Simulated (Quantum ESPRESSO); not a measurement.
# Bands of BiTeI along high-symmetry lines

A single layer of BiTeI with a hexagonal cell, 4.1 Å from its lowest to its highest nuclei; a = 4.303 Å in the plane. These bands were calculated in Quantum ESPRESSO with the PBE functional (a plane-wave cutoff of 1197 eV). Dots are the computed points. Zero is the top of the valence band.

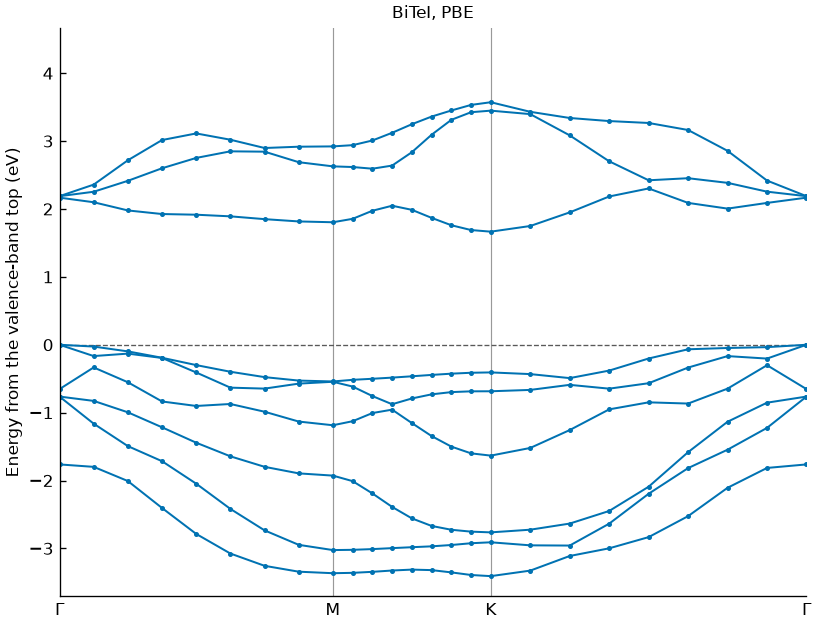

## Exercises

1. Where on the path does the valence band peak?
2. Where does the lowest empty state lie?
3. Is the gap on this path direct, and how large is it?

## Answers

1. At Γ.
2. At K.
3. Indirect, 1.67 eV; the smallest vertical gap is 2.05 eV.

Gaps from PBE tend to fall short of measured ones, often by a third or more. Spin–orbit coupling is left out.

Wall times in the study that this comes from, which may hold more runs than are used here (Quantum ESPRESSO's pw.x, PBE, BiTeI, 3 atoms, cutoff 88 Ry), all on 4 MPI ranks of Arm Neoverse V1, shared host:

| run | k-mesh | wall time |
| --- | --- | --- |
| SCF | 9×9×1 | 79 s |
| bands at fixed density | – | 32 s |

Each time is that of one step. Some steps read the files of earlier runs, which need not all be listed here.

[This study's Quantum ESPRESSO runs used version 7.5.]
